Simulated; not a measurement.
# A Ga vacancy in zincblende GaP, 63 atoms, charge −3, part 2 of 2

PAW. The steps go on from the part before.

### 4 Nudged elastic band for the jump

File in.yaml:

```yaml
crystal:
  lattice:
    - [10.876976, 0.000000, 0.000000]
    - [0.000000, 10.876976, 0.000000]
    - [0.000000, 0.000000, 10.876976]
  atoms:
    - { symbol: Ga, position: [0.000328, 0.999823, 0.000726] }
    - { symbol: Ga, position: [0.999497, 0.999258, 0.501237] }
    - { symbol: Ga, position: [0.999497, 0.501026, 0.000202] }
    - { symbol: Ga, position: [0.999987, 0.499880, 0.500509] }
    - { symbol: Ga, position: [0.500748, 0.999391, 0.999997] }
    - { symbol: Ga, position: [0.500013, 0.999556, 0.500461] }
    - { symbol: Ga, position: [0.499960, 0.499839, 0.000406] }
    - { symbol: Ga, position: [0.252089, 0.251835, 0.001991] }
    - { symbol: Ga, position: [0.257452, 0.257140, 0.509156] }
    - { symbol: Ga, position: [0.250852, 0.749103, 0.999965] }
    - { symbol: Ga, position: [0.255191, 0.744676, 0.493512] }
    - { symbol: Ga, position: [0.749388, 0.250724, 0.999817] }
    - { symbol: Ga, position: [0.745228, 0.254806, 0.493606] }
    - { symbol: Ga, position: [0.748658, 0.748229, 0.999256] }
    - { symbol: Ga, position: [0.741190, 0.740934, 0.506284] }
    - { symbol: Ga, position: [0.251830, 0.001786, 0.252525] }
    - { symbol: Ga, position: [0.250866, 0.999623, 0.749684] }
    - { symbol: Ga, position: [0.257431, 0.508512, 0.257991] }
    - { symbol: Ga, position: [0.255000, 0.493098, 0.745708] }
    - { symbol: Ga, position: [0.749067, 0.999653, 0.251214] }
    - { symbol: Ga, position: [0.748416, 0.999162, 0.748967] }
    - { symbol: Ga, position: [0.744583, 0.493257, 0.255670] }
    - { symbol: Ga, position: [0.740934, 0.505771, 0.741531] }
    - { symbol: Ga, position: [0.001469, 0.252107, 0.252209] }
    - { symbol: Ga, position: [0.999732, 0.250838, 0.749656] }
    - { symbol: Ga, position: [0.999490, 0.749143, 0.251280] }
    - { symbol: Ga, position: [0.999061, 0.748380, 0.748612] }
    - { symbol: Ga, position: [0.508912, 0.257349, 0.257896] }
    - { symbol: Ga, position: [0.493342, 0.255019, 0.745149] }
    - { symbol: Ga, position: [0.493234, 0.745011, 0.255217] }
    - { symbol: Ga, position: [0.506091, 0.741189, 0.741586] }
    - { symbol: P, position: [0.125460, 0.125513, 0.125904] }
    - { symbol: P, position: [0.125468, 0.125376, 0.624678] }
    - { symbol: P, position: [0.125622, 0.624278, 0.126042] }
    - { symbol: P, position: [0.126890, 0.624368, 0.624899] }
    - { symbol: P, position: [0.624280, 0.125513, 0.125804] }
    - { symbol: P, position: [0.624555, 0.126636, 0.624803] }
    - { symbol: P, position: [0.624517, 0.624453, 0.127060] }
    - { symbol: P, position: [0.606143, 0.606225, 0.606550] }
    - { symbol: P, position: [0.376300, 0.376078, 0.129007] }
    - { symbol: P, position: [0.388608, 0.388812, 0.615836] }
    - { symbol: P, position: [0.374983, 0.875311, 0.125552] }
    - { symbol: P, position: [0.374720, 0.872789, 0.624853] }
    - { symbol: P, position: [0.874959, 0.375361, 0.125576] }
    - { symbol: P, position: [0.872960, 0.374705, 0.624865] }
    - { symbol: P, position: [0.874102, 0.874079, 0.124770] }
    - { symbol: P, position: [0.872217, 0.872334, 0.623073] }
    - { symbol: P, position: [0.376401, 0.128341, 0.376701] }
    - { symbol: P, position: [0.375337, 0.125068, 0.875530] }
    - { symbol: P, position: [0.389093, 0.615305, 0.389150] }
    - { symbol: P, position: [0.374907, 0.624339, 0.873411] }
    - { symbol: P, position: [0.875387, 0.124962, 0.375473] }
    - { symbol: P, position: [0.874453, 0.124135, 0.874668] }
    - { symbol: P, position: [0.873014, 0.624186, 0.375240] }
    - { symbol: P, position: [0.872467, 0.622453, 0.872608] }
    - { symbol: P, position: [0.128475, 0.376037, 0.376697] }
    - { symbol: P, position: [0.125001, 0.375175, 0.875916] }
    - { symbol: P, position: [0.125157, 0.875057, 0.375671] }
    - { symbol: P, position: [0.124349, 0.874032, 0.874517] }
    - { symbol: P, position: [0.615306, 0.388689, 0.389539] }
    - { symbol: P, position: [0.624367, 0.374650, 0.873377] }
    - { symbol: P, position: [0.624439, 0.872805, 0.375155] }
    - { symbol: P, position: [0.622725, 0.872316, 0.872888] }
  symmetry: { detect: false }
kpoints:
  mp_grid: { grid: [1, 1, 1], shift: [0.25, 0.25, 0.25] }
hamiltonian:
  xc: pbesol
total_charge: -3
scf:
  occupations: { method: fermi_dirac, width: 0.01 }
neb:
  images: 5
  f_tol: 0.06
  max_iterations: 90
  relax_end_points: true
  final_atoms:
    - { symbol: Ga, position: [0.000328, 0.999823, 0.000726] }
    - { symbol: Ga, position: [0.999497, 0.999258, 0.501237] }
    - { symbol: Ga, position: [0.999497, 0.501026, 0.000202] }
    - { symbol: Ga, position: [0.999987, 0.499880, 0.500509] }
    - { symbol: Ga, position: [0.500748, 0.999391, 0.999997] }
    - { symbol: Ga, position: [0.500013, 0.999556, 0.500461] }
    - { symbol: Ga, position: [0.499960, 0.499839, 0.000406] }
    - { symbol: Ga, position: [0.252089, 0.251835, 0.001991] }
    - { symbol: Ga, position: [0.257452, 0.257140, 0.509156] }
    - { symbol: Ga, position: [0.250852, 0.749103, 0.999965] }
    - { symbol: Ga, position: [0.255191, 0.744676, 0.493512] }
    - { symbol: Ga, position: [0.749388, 0.250724, 0.999817] }
    - { symbol: Ga, position: [0.745228, 0.254806, 0.493606] }
    - { symbol: Ga, position: [0.748658, 0.748229, 0.999256] }
    - { symbol: Ga, position: [0.500000, 0.500000, 0.500000] }
    - { symbol: Ga, position: [0.251830, 0.001786, 0.252525] }
    - { symbol: Ga, position: [0.250866, 0.999623, 0.749684] }
    - { symbol: Ga, position: [0.257431, 0.508512, 0.257991] }
    - { symbol: Ga, position: [0.255000, 0.493098, 0.745708] }
    - { symbol: Ga, position: [0.749067, 0.999653, 0.251214] }
    - { symbol: Ga, position: [0.748416, 0.999162, 0.748967] }
    - { symbol: Ga, position: [0.744583, 0.493257, 0.255670] }
    - { symbol: Ga, position: [0.740934, 0.505771, 0.741531] }
    - { symbol: Ga, position: [0.001469, 0.252107, 0.252209] }
    - { symbol: Ga, position: [0.999732, 0.250838, 0.749656] }
    - { symbol: Ga, position: [0.999490, 0.749143, 0.251280] }
    - { symbol: Ga, position: [0.999061, 0.748380, 0.748612] }
    - { symbol: Ga, position: [0.508912, 0.257349, 0.257896] }
    - { symbol: Ga, position: [0.493342, 0.255019, 0.745149] }
    - { symbol: Ga, position: [0.493234, 0.745011, 0.255217] }
    - { symbol: Ga, position: [0.506091, 0.741189, 0.741586] }
    - { symbol: P, position: [0.125460, 0.125513, 0.125904] }
    - { symbol: P, position: [0.125468, 0.125376, 0.624678] }
    - { symbol: P, position: [0.125622, 0.624278, 0.126042] }
    - { symbol: P, position: [0.126890, 0.624368, 0.624899] }
    - { symbol: P, position: [0.624280, 0.125513, 0.125804] }
    - { symbol: P, position: [0.624555, 0.126636, 0.624803] }
    - { symbol: P, position: [0.624517, 0.624453, 0.127060] }
    - { symbol: P, position: [0.606143, 0.606225, 0.606550] }
    - { symbol: P, position: [0.376300, 0.376078, 0.129007] }
    - { symbol: P, position: [0.388608, 0.388812, 0.615836] }
    - { symbol: P, position: [0.374983, 0.875311, 0.125552] }
    - { symbol: P, position: [0.374720, 0.872789, 0.624853] }
    - { symbol: P, position: [0.874959, 0.375361, 0.125576] }
    - { symbol: P, position: [0.872960, 0.374705, 0.624865] }
    - { symbol: P, position: [0.874102, 0.874079, 0.124770] }
    - { symbol: P, position: [0.872217, 0.872334, 0.623073] }
    - { symbol: P, position: [0.376401, 0.128341, 0.376701] }
    - { symbol: P, position: [0.375337, 0.125068, 0.875530] }
    - { symbol: P, position: [0.389093, 0.615305, 0.389150] }
    - { symbol: P, position: [0.374907, 0.624339, 0.873411] }
    - { symbol: P, position: [0.875387, 0.124962, 0.375473] }
    - { symbol: P, position: [0.874453, 0.124135, 0.874668] }
    - { symbol: P, position: [0.873014, 0.624186, 0.375240] }
    - { symbol: P, position: [0.872467, 0.622453, 0.872608] }
    - { symbol: P, position: [0.128475, 0.376037, 0.376697] }
    - { symbol: P, position: [0.125001, 0.375175, 0.875916] }
    - { symbol: P, position: [0.125157, 0.875057, 0.375671] }
    - { symbol: P, position: [0.124349, 0.874032, 0.874517] }
    - { symbol: P, position: [0.615306, 0.388689, 0.389539] }
    - { symbol: P, position: [0.624367, 0.374650, 0.873377] }
    - { symbol: P, position: [0.624439, 0.872805, 0.375155] }
    - { symbol: P, position: [0.622725, 0.872316, 0.872888] }
```

On the command line:

```sh
$ dft run in.yaml --threads 8 --pin off --max-ram 118750MiB --runs-dir r --events-out ev --progress --plain --backend cuda --devices 0, --max-vram 170GiB
```

Only the run's report was kept, not its log:

```tsv
item	value
plane waves	25269
k points	1
bands	346
electrons	566
SCF iterations of the last step	7
free energy (eV)	-139719.4793
E at zero smearing (eV)	-139719.4793
Fermi energy (eV)	7.565
largest force (eV/Å)	0.059 on atom 39
```

Run time: 34 s. Hardware: 1 × NVIDIA GB200 with 8 threads of Arm Neoverse-V2, shared host; peak host memory 2.7 GiB.

Images of the final band:

```tsv
image	path (Å)	energy (eV)	Ga15: x	y	z (Å)
0	0.00	0.000	8.061	8.059	5.507
1	0.87	0.557	7.673	7.672	5.349
2	1.73	1.635	7.149	7.148	5.065
3	2.60	1.898	6.589	6.588	4.940
4	3.35	1.572	6.151	6.149	5.054
5	4.10	0.447	5.773	5.772	5.314
6	4.86	0.000	5.521	5.519	5.538
```

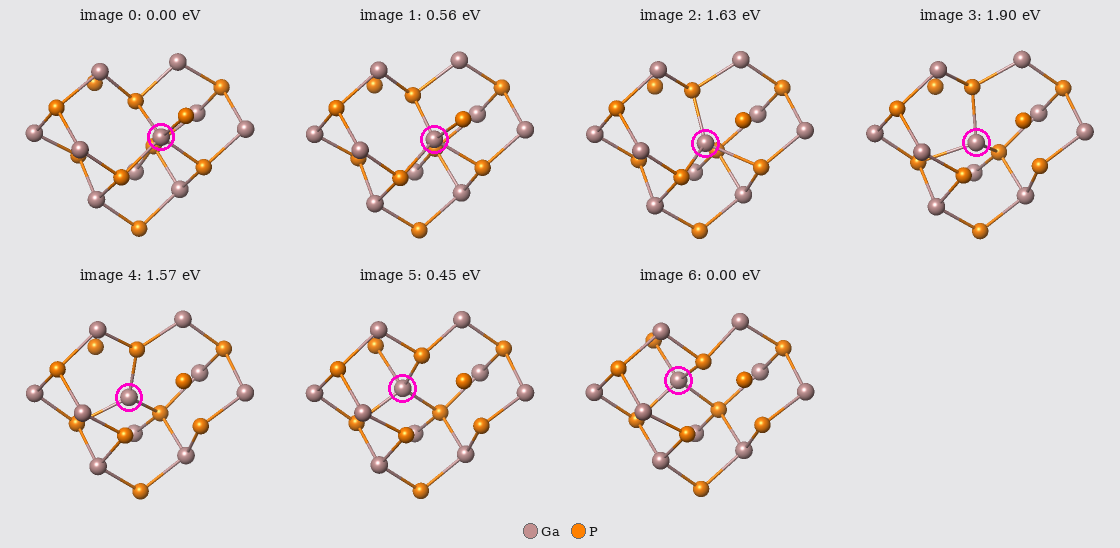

The atoms about the path in each image; Ga15 is ringed.

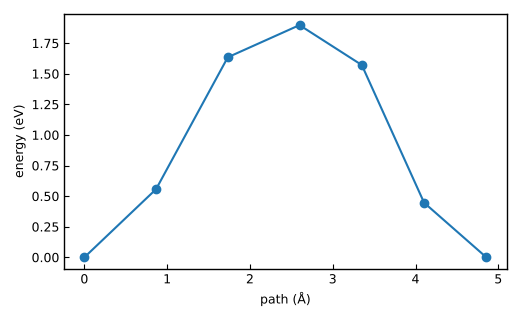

Energy along the path.

At the highest image the nearest atoms to Ga15 are P39 at 2.26 Å, P60 at 2.52 Å, P50 at 2.52 Å, P62 at 2.84 Å, P54 at 2.84 Å.

The barrier read from these images is 1.90 eV, at the single k point (¼, ¼, ¼) in a cell of 63 atoms.

### 5 HSE06 on the same atoms

File in.yaml:

```yaml
crystal:
  lattice:
    - [10.876976, 0.000000, 0.000000]
    - [0.000000, 10.876976, 0.000000]
    - [0.000000, 0.000000, 10.876976]
  atoms:
    - { symbol: Ga, position: [0.999416, 0.999310, 0.001054] }
    - { symbol: Ga, position: [0.991746, 0.991641, 0.508871] }
    - { symbol: Ga, position: [0.008455, 0.502192, 0.998248] }
    - { symbol: Ga, position: [0.996260, 0.503801, 0.496310] }
    - { symbol: Ga, position: [0.502295, 0.008351, 0.998248] }
    - { symbol: Ga, position: [0.503905, 0.996154, 0.496310] }
    - { symbol: Ga, position: [0.502059, 0.501955, 0.998327] }
    - { symbol: Ga, position: [0.252344, 0.252239, 0.000566] }
    - { symbol: Ga, position: [0.253250, 0.253145, 0.514799] }
    - { symbol: Ga, position: [0.242202, 0.748582, 0.003553] }
    - { symbol: Ga, position: [0.256207, 0.750549, 0.499442] }
    - { symbol: Ga, position: [0.748688, 0.242097, 0.003553] }
    - { symbol: Ga, position: [0.750654, 0.256102, 0.499442] }
    - { symbol: Ga, position: [0.751379, 0.751274, 0.999016] }
    - { symbol: Ga, position: [0.605816, 0.605713, 0.454184] }
    - { symbol: Ga, position: [0.250653, 0.002682, 0.252546] }
    - { symbol: Ga, position: [0.249024, 0.000566, 0.753353] }
    - { symbol: Ga, position: [0.258642, 0.501837, 0.259486] }
    - { symbol: Ga, position: [0.259632, 0.497665, 0.740480] }
    - { symbol: Ga, position: [0.746761, 0.990510, 0.261798] }
    - { symbol: Ga, position: [0.756527, 0.993654, 0.738775] }
    - { symbol: Ga, position: [0.765376, 0.496432, 0.238658] }
    - { symbol: Ga, position: [0.753104, 0.500560, 0.756121] }
    - { symbol: Ga, position: [0.002785, 0.250549, 0.252545] }
    - { symbol: Ga, position: [0.000670, 0.248919, 0.753353] }
    - { symbol: Ga, position: [0.990614, 0.746657, 0.261798] }
    - { symbol: Ga, position: [0.993757, 0.756424, 0.738774] }
    - { symbol: Ga, position: [0.501942, 0.258538, 0.259486] }
    - { symbol: Ga, position: [0.497771, 0.259528, 0.740479] }
    - { symbol: Ga, position: [0.496536, 0.765272, 0.238656] }
    - { symbol: Ga, position: [0.500665, 0.753001, 0.756121] }
    - { symbol: P, position: [0.125755, 0.125651, 0.125021] }
    - { symbol: P, position: [0.120932, 0.120827, 0.627058] }
    - { symbol: P, position: [0.123732, 0.624461, 0.136878] }
    - { symbol: P, position: [0.126499, 0.625773, 0.622524] }
    - { symbol: P, position: [0.624565, 0.123628, 0.136877] }
    - { symbol: P, position: [0.625878, 0.126394, 0.622524] }
    - { symbol: P, position: [0.626777, 0.626673, 0.123998] }
    - { symbol: P, position: [0.584954, 0.584850, 0.659648] }
    - { symbol: P, position: [0.377445, 0.377340, 0.126736] }
    - { symbol: P, position: [0.389840, 0.389737, 0.607761] }
    - { symbol: P, position: [0.369468, 0.883639, 0.115107] }
    - { symbol: P, position: [0.376661, 0.877679, 0.627940] }
    - { symbol: P, position: [0.883742, 0.369365, 0.115107] }
    - { symbol: P, position: [0.877783, 0.376557, 0.627939] }
    - { symbol: P, position: [0.874723, 0.874619, 0.128813] }
    - { symbol: P, position: [0.855683, 0.855579, 0.606348] }
    - { symbol: P, position: [0.374656, 0.128192, 0.379623] }
    - { symbol: P, position: [0.377130, 0.131054, 0.871208] }
    - { symbol: P, position: [0.390898, 0.634290, 0.373334] }
    - { symbol: P, position: [0.369500, 0.627564, 0.879085] }
    - { symbol: P, position: [0.875378, 0.124491, 0.377554] }
    - { symbol: P, position: [0.872617, 0.120751, 0.873984] }
    - { symbol: P, position: [0.856221, 0.625906, 0.384571] }
    - { symbol: P, position: [0.880852, 0.627697, 0.875671] }
    - { symbol: P, position: [0.128297, 0.374551, 0.379623] }
    - { symbol: P, position: [0.131158, 0.377026, 0.871208] }
    - { symbol: P, position: [0.124595, 0.875274, 0.377555] }
    - { symbol: P, position: [0.120856, 0.872512, 0.873984] }
    - { symbol: P, position: [0.634394, 0.390794, 0.373335] }
    - { symbol: P, position: [0.627668, 0.369396, 0.879085] }
    - { symbol: P, position: [0.626010, 0.856115, 0.384570] }
    - { symbol: P, position: [0.627801, 0.880748, 0.875671] }
  symmetry: { detect: false }
kpoints:
  mp_grid: { grid: [1, 1, 1], shift: [0.25, 0.25, 0.25] }
hamiltonian:
  xc: hse06
total_charge: -3
scf:
  occupations: { method: fermi_dirac, width: 0.01 }
output:
  forces: true
  eigenvalues: true
  populations: true
  charged_corrections: { epsilon: 11.1 }
  eigenstates: { kpoints: [[0.25, 0.25, 0.25]], e_range: [-6.0, 6.0], localisation: true }
```

On the command line:

```sh
$ dft run in.yaml --threads 8 --pin off --max-ram 118750MiB --runs-dir r --events-out ev --progress --plain --backend cuda --devices 0, --max-vram 170GiB
```

The log of this run was not kept. Its report gave:

```tsv
item	value
plane waves	25269
k points	1
bands	346
electrons	566
SCF iterations	25
outer exchange loops	2
free energy (eV)	-141488.1669
E at zero smearing (eV)	-141488.1669
Fermi energy (eV)	7.658
largest force (eV/Å)	0.303 on atom 39
monopole term (eV)	1.523
```

Wall time 22 s (1 × NVIDIA GB200 with 8 threads of Arm Neoverse-V2, shared host); peak host memory 4.1 GiB.

Spacing of the frontier levels at the single k point (¼, ¼, ¼): 1.38 eV (6.969 to 8.348 eV). This point lies off Γ, so the spacing can exceed the gap by much.

Frontier states and how far they spread:

```tsv
level (eV)	spin	filling	atoms sharing it	main element	its share	largest atom
-0.51	both	2.00	22.2	P	0.76	P54 (0.12)
0.00	both	2.00	7.3	P	0.76	P39 (0.31)
1.38	both	0.00	16.0	Ga	0.52	Ga15 (0.20)
```

### 6 What came out

What follows sums up all 2 parts.

```
                   level         time  top filled to lowest empty (eV)
      PBEsol, relaxation  3.5 s (GPU)                             1.55
                   HSE06   20 s (GPU)                             2.36
HSE06, at the band's top   22 s (GPU)                             1.38
```

| quantity | value |
| --- | --- |
| relaxation | 4 recorded steps, 1.25 eV gained |
| largest shift | 0.36 Å (P39) |
| barrier forwards, backwards | 1.90, 1.90 eV |
| jump | Ga by 3.59 Å |
| band iterations | 11 |
| top less start by HSE06 | 2.16 eV |

The relaxation lowers the energy by 1.25 eV; the largest shift is 0.36 Å (P39). The PBEsol barrier is 1.90 eV forwards and 1.90 eV back, about 73 times kT at 300 K, without charge corrections. The cell's size and k points aren't converged for it. The top is a first-order saddle. On the same two geometries HSE06 gives 2.16 eV. At the same k points, PBEsol gives a spacing 0.82 eV smaller than the 2.36 eV of HSE06. In a defect cell this spacing can involve defect levels, so it need not be the gap.
